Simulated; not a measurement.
# Run report: C₄H₇ClO (charge +1), single-point calculation

The run: single-point calculation of C₄H₇ClO (2-chloroethyl vinyl ether), charge +1, multiplicity 2. Method and program: HF/STO-3G, UHF.

The geometry was optimised with HF/STO-3G.

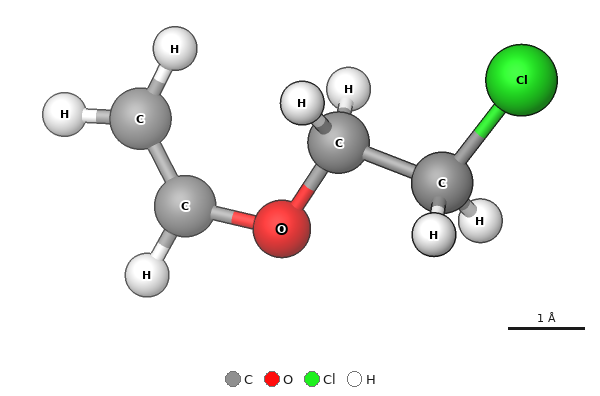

The structure (ball-and-stick view, seen at a tilt).

### Input file
```yaml
crystal:
  periodic: [false, false, false]
  atoms:
    - symbol: C
      position_ang: [2.180262, -0.228781, 0.568856]
    - symbol: C
      position_ang: [1.554802, 0.784784, 0.017832]
    - symbol: O
      position_ang: [0.210122, 0.911675, -0.327203]
    - symbol: C
      position_ang: [-0.577359, -0.249150, -0.023909]
    - symbol: C
      position_ang: [-2.019429, 0.083974, -0.474560]
    - symbol: Cl
      position_ang: [-3.122293, -1.315875, -0.142208]
    - symbol: H
      position_ang: [3.236883, -0.158882, 0.770582]
    - symbol: H
      position_ang: [1.700475, -1.153479, 0.842593]
    - symbol: H
      position_ang: [2.083819, 1.700653, -0.241561]
    - symbol: H
      position_ang: [-0.568947, -0.474582, 1.048324]
    - symbol: H
      position_ang: [-0.217934, -1.133421, -0.561916]
    - symbol: H
      position_ang: [-2.406078, 0.946649, 0.068394]
    - symbol: H
      position_ang: [-2.054331, 0.286425, -1.545214]
basis:
  gaussian:
    orbitals: STO-3G
hamiltonian:
  xc: hf
magnetization:
  spin_polarized: true
  initial_magnetization: 1
total_charge: 1
```

Machine: 1 thread of Arm Neoverse V2, 112 GiB of memory available, shared host.

Launch command:
```bash
dft run input.yaml --threads 1 --pin off --max-ram 2610MiB --events-out events.jsonl --progress --plain --runs-dir runs
```

### Output
```
Functional definition: HF
  name "HF"
  exchange = exact_x
  correlation = 0
552 factors; integrals over basis functions are off by at most 5.2e-5 eV
mean field evaluation 1: about -18549.8670 eV, gradient 2.0e1 eV
mean field evaluation 2: about -18550.1670 eV, gradient 2.0e1 eV
mean field evaluation 4: about -18553.4650 eV, gradient 2.6e0 eV
mean field evaluation 8: about -18553.9620 eV, gradient 1.1e0 eV
mean field evaluation 16: about -18554.0541 eV, gradient 2.6e-5 eV
mean field -18554.05413288 eV, -681.8489129936 hartree, gradient 2.6e-5 eV, S^2 0.967022; 0 other end points of the search recorded, 0 dependent functions left out
reference -18554.05413288 eV, -681.8489129936 hartree; 28, 27 occupied and 13, 14 virtual orbitals, 552 factors
Total energy: -18554.05413288 eV, -681.8489129936 hartree
```

### Results in brief

```csv
quantity,value
outcome,converged
total energy,−681.848913 hartree
basis functions,41
⟨S²⟩,0.967
SCF solution under orbital rotations,stable
wall time,0.77 s
peak memory,0.094 GiB
```

### Notes

⟨S²⟩ is 0.97 against 0.75 for a pure state: the solution is spin-contaminated.
